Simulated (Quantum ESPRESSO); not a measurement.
# Band extrema and thermoelectric coefficients of Al3GaN4 (ordered alloy, x = 0.25, cubic ordering, run in its primitive cell, cell built by hand), part 5 of 7

Wanted: the gap, valleys, effective masses and constant-relaxation-time transport of Al3GaN4 (ordered alloy, x = 0.25, cubic ordering, run in its primitive cell, cell built by hand).

Quantum ESPRESSO 7.5; DFT PBEsol, scalar-relativistic, plane waves, GBRV ultrasoft pseudopotentials.

So far, gap on the ground-state mesh (eV): step 2 (a first look on a coarse mesh) 3.22; step 3 (relaxing cell and atoms, occupations fixed, SCF threshold …) 3.31. The relaxed cell has a = 4.409 Å (conventional setting).

The structure was built from a prototype and need not be the compound's stable phase.

### Step 6. Bands along a path

The levels are followed along a path through the zone.

A path through the symmetry points, for the eye.

bands.in

```
 &control
  verbosity = 'high'
    calculation='bands',
    prefix='x',
    outdir='./tmp',
    pseudo_dir='./pseudo',
 /
 &system
  nbnd = 38
    ibrav=0,
    nat=8,
    ntyp=3,
    ecutwfc=45.0,
    ecutrho=270.0,
    occupations='fixed',
 /
 &electrons
  diago_full_acc = .true.
  diago_thr_init = 1.0d-9
    conv_thr=1.0d-12,
    mixing_beta=0.7,
    electron_maxstep=100,
 /
ATOMIC_SPECIES
 Ga     69.7230  Ga.upf
 Al     26.9815  Al.upf
 N      14.0070  N.upf
CELL_PARAMETERS angstrom
     4.408518370    0.000000000    0.000000000
     0.000000000    4.408518370    0.000000000
     0.000000000    0.000000000    4.408518370
ATOMIC_POSITIONS crystal
 Ga     0.000000000   0.000000000   0.000000000
 Al     0.000000000   0.500000000   0.500000000
 Al     0.500000000   0.000000000   0.500000000
 Al     0.500000000   0.500000000   0.000000000
 N      0.255317350   0.255317350   0.255317350
 N      0.255317350   0.744682650   0.744682650
 N      0.744682650   0.255317350   0.744682650
 N      0.744682650   0.744682650   0.255317350
K_POINTS crystal
 50
   0.000000000  0.000000000  0.000000000 1
   0.000000000  0.062500000  0.000000000 1
   0.000000000  0.125000000  0.000000000 1
   0.000000000  0.187500000  0.000000000 1
   0.000000000  0.250000000  0.000000000 1
   0.000000000  0.312500000  0.000000000 1
   0.000000000  0.375000000  0.000000000 1
   0.000000000  0.437500000  0.000000000 1
      [... 42 more points cut here ...]
```

Command:

```
$ OMP_NUM_THREADS=1 mpirun -n 8 pw.x -nk 8 -in bands.in > bands.out
```

What it wrote:

```text
[banner, memory and clock lines left out]
Program PWSCF v.7.5

     Atomic positions and unit cell read from directory:
     ./tmp/x.save/

     Message from routine setup:
     using ibrav=0 with symmetry is DISCOURAGED, use correct ibrav instead

     G-vector sticks info

     bravais-lattice index     =            0
     lattice parameter (alat)  =       8.3309  a.u.
     unit-cell volume          =     578.1953 (a.u.)^3
     number of atoms/cell      =            8
     number of atomic types    =            3
     number of electrons       =        48.00
     number of Kohn-Sham states=           38
     kinetic-energy cutoff     =      45.0000  Ry
     charge density cutoff     =     270.0000  Ry
     Exchange-correlation= SLA  PW   PSX  PSC
                           (   1   4  10   8   0   0   0)

     celldm(1)=   8.330892  celldm(2)=   0.000000  celldm(3)=   0.000000
     celldm(4)=   0.000000  celldm(5)=   0.000000  celldm(6)=   0.000000

     crystal axes: (cart. coord. in units of alat)
               a(1) = (   1.000000   0.000000   0.000000 )
               a(2) = (   0.000000   1.000000   0.000000 )
               a(3) = (   0.000000   0.000000   1.000000 )

     reciprocal axes: (cart. coord. in units 2 pi/alat)
               b(1) = (  1.000000  0.000000  0.000000 )
               b(2) = (  0.000000  1.000000  0.000000 )
               b(3) = (  0.000000  0.000000  1.000000 )

     PseudoPot. # 1 for Ga read from file:
     ./pseudo/Ga.upf
     Pseudo is Ultrasoft + core correction, Zval = 19.0
     Using radial grid of  871 points,  6 beta functions with:
                l(1) =   0
                l(2) =   0
                l(3) =   1
                l(4) =   1
                l(5) =   2
                l(6) =   2
     Q(r) pseudized with  8 coefficients,  rinner =    1.250   1.250   1.250
                                                       1.250   1.250

     PseudoPot. # 2 for Al read from file:
     ./pseudo/Al.upf
     Pseudo is Ultrasoft + core correction, Zval =  3.0
     Using radial grid of  893 points,  3 beta functions with:
                l(1) =   0
                l(2) =   1
                l(3) =   2
     Q(r) pseudized with  8 coefficients,  rinner =    0.900   0.900   0.900
                                                       0.900   0.900

     PseudoPot. # 3 for N  read from file:
     ./pseudo/N.upf
     Pseudo is Ultrasoft + core correction, Zval =  5.0
     Using radial grid of  729 points,  4 beta functions with:
                l(1) =   0
                l(2) =   0
                l(3) =   1
                l(4) =   1
     Q(r) pseudized with  8 coefficients,  rinner =    0.900   0.900   0.900

     atomic species   valence    mass     pseudopotential
     Ga               19.00    69.72300     Ga( 1.00)
     Al                3.00    26.98150     Al( 1.00)
     N                 5.00    14.00700     N ( 1.00)

     24 Sym. Ops. (no inversion) found

   Cartesian axes

     site n.     atom                  positions (alat units)
         1        Ga     tau(   1) = (   0.0000000   0.0000000   0.0000000  )
         2        Al     tau(   2) = (   0.0000000   0.5000000   0.5000000  )
         3        Al     tau(   3) = (   0.5000000   0.0000000   0.5000000  )
         4        Al     tau(   4) = (   0.5000000   0.5000000   0.0000000  )
         5        N      tau(   5) = (   0.2553173   0.2553173   0.2553173  )
         6        N      tau(   6) = (   0.2553173   0.7446827   0.7446827  )
         7        N      tau(   7) = (   0.7446827   0.2553173   0.7446827  )
         8        N      tau(   8) = (   0.7446827   0.7446827   0.2553173  )

   Crystallographic axes

     site n.     atom                  positions (cryst. coord.)
         1        Ga     tau(   1) = (  0.0000000  0.0000000  0.0000000  )
         2        Al     tau(   2) = (  0.0000000  0.5000000  0.5000000  )
         3        Al     tau(   3) = (  0.5000000  0.0000000  0.5000000  )
         4        Al     tau(   4) = (  0.5000000  0.5000000  0.0000000  )
         5        N      tau(   5) = (  0.2553173  0.2553173  0.2553173  )
         6        N      tau(   6) = (  0.2553173  0.7446827  0.7446827  )
         7        N      tau(   7) = (  0.7446827  0.2553173  0.7446827  )
         8        N      tau(   8) = (  0.7446827  0.7446827  0.2553173  )

     number of k points=    50
                       cart. coord. in units 2pi/alat
        k(    1) = (   0.0000000   0.0000000   0.0000000), wk =   0.0400000
        k(    2) = (   0.0000000   0.0625000   0.0000000), wk =   0.0400000
        k(    3) = (   0.0000000   0.1250000   0.0000000), wk =   0.0400000
        k(    4) = (   0.0000000   0.1875000   0.0000000), wk =   0.0400000
        k(    5) = (   0.0000000   0.2500000   0.0000000), wk =   0.0400000
        k(    6) = (   0.0000000   0.3125000   0.0000000), wk =   0.0400000
        [...]

                       cryst. coord.
        k(    1) = (   0.0000000   0.0000000   0.0000000), wk =   0.0400000
        k(    2) = (   0.0000000   0.0625000   0.0000000), wk =   0.0400000
        k(    3) = (   0.0000000   0.1250000   0.0000000), wk =   0.0400000
        k(    4) = (   0.0000000   0.1875000   0.0000000), wk =   0.0400000
        k(    5) = (   0.0000000   0.2500000   0.0000000), wk =   0.0400000
        k(    6) = (   0.0000000   0.3125000   0.0000000), wk =   0.0400000
        [...]

     Dense  grid:    43387 G-vectors     FFT dimensions: (  45,  45,  45)

     Smooth grid:    23583 G-vectors     FFT dimensions: (  36,  36,  36)

     Dynamical RAM for                 wfc:       1.71 MB

     Dynamical RAM for     wfc (w. buffer):       1.71 MB

     Dynamical RAM for           str. fact:       1.99 MB

     Dynamical RAM for           local pot:       0.00 MB

     Dynamical RAM for          nlocal pot:       3.46 MB

     Dynamical RAM for                qrad:       3.96 MB

     Dynamical RAM for          rho,v,vnew:       4.07 MB

     Dynamical RAM for           G-vectors:       2.66 MB

     Dynamical RAM for          h,s,v(r/c):       0.26 MB

     Dynamical RAM for          <psi|beta>:       0.04 MB

     Dynamical RAM for                 psi:       3.42 MB

     Dynamical RAM for                hpsi:       3.42 MB

     Dynamical RAM for                spsi:       3.42 MB

     Dynamical RAM for      wfcinit/wfcrot:       3.45 MB

     Dynamical RAM for           addusdens:      16.30 MB

     The potential is recalculated from file :
     ./tmp/x.save/charge-density

     Starting wfcs are   40 randomized atomic wfcs

     Band Structure Calculation
     Davidson diagonalization with overlap

     Computing kpt #:     1  of     7 on this pool

     Computing kpt #:     2  of     7 on this pool

     Computing kpt #:     3  of     7 on this pool

     Computing kpt #:     4  of     7 on this pool

     Computing kpt #:     5  of     7 on this pool

     Computing kpt #:     6  of     7 on this pool

     Computing kpt #:     7  of     7 on this pool

     ethr =  1.00E-09,  avg # of iterations = 39.9

     End of band structure calculation

          k = 0.0000 0.0000 0.0000 (  2945 PWs)   bands (ev):

   -84.1644 -84.1644 -84.1644  -7.3825  -5.6031  -5.6031  -5.6031  -4.8200
    -4.8200  -3.8570  -3.8570  -3.8570   2.0155   2.8980   2.8980   5.7760
     5.7760   5.7760   5.7895   5.7895   5.7895   7.8116   7.8116   7.8116
    11.1191  11.1191  11.1191  11.2168  14.6976  16.2879  16.2879  19.5580
    19.5580  19.5580  20.7919  21.0969  21.0969  22.8440

          k = 0.0000 0.0625 0.0000 (  2949 PWs)   bands (ev):

   -84.1645 -84.1644 -84.1644  -7.3642  -5.6108  -5.6043  -5.6043  -4.8198
    -4.8193  -3.8911  -3.8528  -3.8528   2.0494   2.9165   2.9318   5.7261
     5.7354   5.7354   5.7509   5.8001   5.8001   7.7098   7.7906   7.7906
    11.1484  11.2099  11.2099  11.3511  14.7586  16.3272  16.3538  19.4839
    19.5867  19.5867  20.7604  21.0377  21.0664  22.7360

          k = 0.0000 0.1250 0.0000 (  2946 PWs)   bands (ev):

   -84.1645 -84.1644 -84.1644  -7.3097  -5.6351  -5.6074  -5.6074  -4.8192
    -4.8173  -3.9865  -3.8409  -3.8409   2.1461   2.9718   3.0331   5.5833
     5.6108   5.6108   5.6395   5.8478   5.8478   7.4392   7.7272   7.7272
    11.2875  11.4690  11.4690  11.6629  14.9306  16.4463  16.5457  19.2765
    19.6709  19.6709  20.6553  20.8767  20.9760  22.3691

          k = 0.0000 0.1875 0.0000 (  2950 PWs)   bands (ev):

   -84.1645 -84.1644 -84.1644  -7.2203  -5.6798  -5.6121  -5.6121  -4.8183
    -4.8140  -4.1251  -3.8230  -3.8230   2.2929   3.0624   3.1998   5.3658
     5.4381   5.4381   5.4673   5.9268   5.9268   7.0663   7.6230   7.6230
    11.5354  11.8625  11.8625  12.0703  15.1836  16.6466  16.8476  18.9730
    19.8046  19.8046  20.4392  20.6690  20.8275  21.8110

     [... levels at further points cut ...]
          k = 0.5000 0.5000 0.0000 (  2968 PWs)   bands (ev):

   -84.1646 -84.1646 -84.1644  -6.0597  -5.9494  -5.9494  -5.5171  -4.7885
    -4.7826  -4.2987  -4.2987  -4.2197   2.6751   3.2890   3.3813   3.3813
     5.0895   5.0979   5.0979   5.2066   6.9590   7.2422   7.2593   7.2593
    15.0628  15.2655  15.2655  15.5194  15.7257  16.4942  16.4942  16.6862
    18.0659  18.9594  18.9594  19.2151  19.9047  20.0060

     XML data file, pseudopotentials, collected wavefunctions
```

It took 10 s on 8 MPI ranks of Arm Neoverse V2, shared host; peak memory 0.08 GiB.

Electronic bands along the path, in eV, zero at the Fermi or highest occupied level of the dense run; v1 is the highest filled band, c1 the lowest empty one:

```tsv
point	v4	v3	v2	v1	c1	c2	c3	c4
Γ	-2.02	0.00	0.00	0.00	3.30	3.30	3.30	3.40
X	-1.23	-1.23	-0.97	-0.97	5.50	5.55	6.04	6.04
M	-0.86	-0.57	-0.56	-0.56	7.25	7.45	7.45	7.71
Γ	-2.02	0.00	0.00	0.00	3.30	3.30	3.30	3.40
R	-0.62	-0.40	-0.40	-0.40	5.43	6.85	6.85	6.85
X	-1.23	-1.23	-0.97	-0.97	5.50	5.55	6.04	6.04
jump to R	-0.62	-0.40	-0.40	-0.40	5.43	6.85	6.85	6.85
M	-0.86	-0.57	-0.56	-0.56	7.25	7.45	7.45	7.71
```

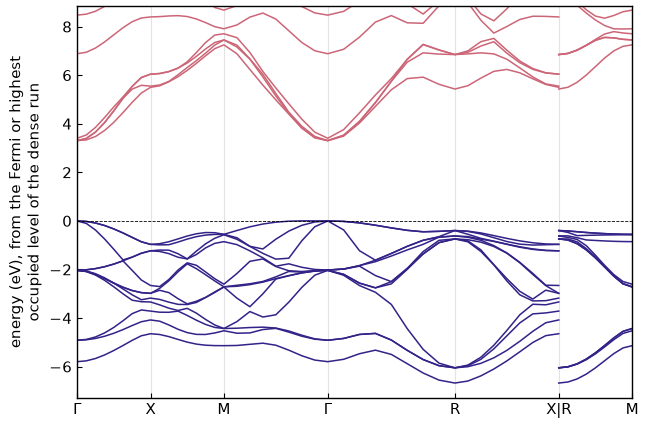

Electronic bands along the path; lines of filled and empty bands in two colours.

The path shows a nearly direct (within 0.01 eV) gap of 3.30 eV (valence top between M and Γ, conduction bottom at Γ).

[end of part 5 of 7]

[Launcher and loader lines and one remark on files are left out of these logs.]

[Logs are printed without paths, hosts, clocks, repeated set-up lines and the standing remarks that a program may print on its own settings, such as how far it seeks lower states.]

[Hosts, paths, dates, database ids (printed as entryN), source tags and the programs' standing remarks are cut or masked in the printed files.]
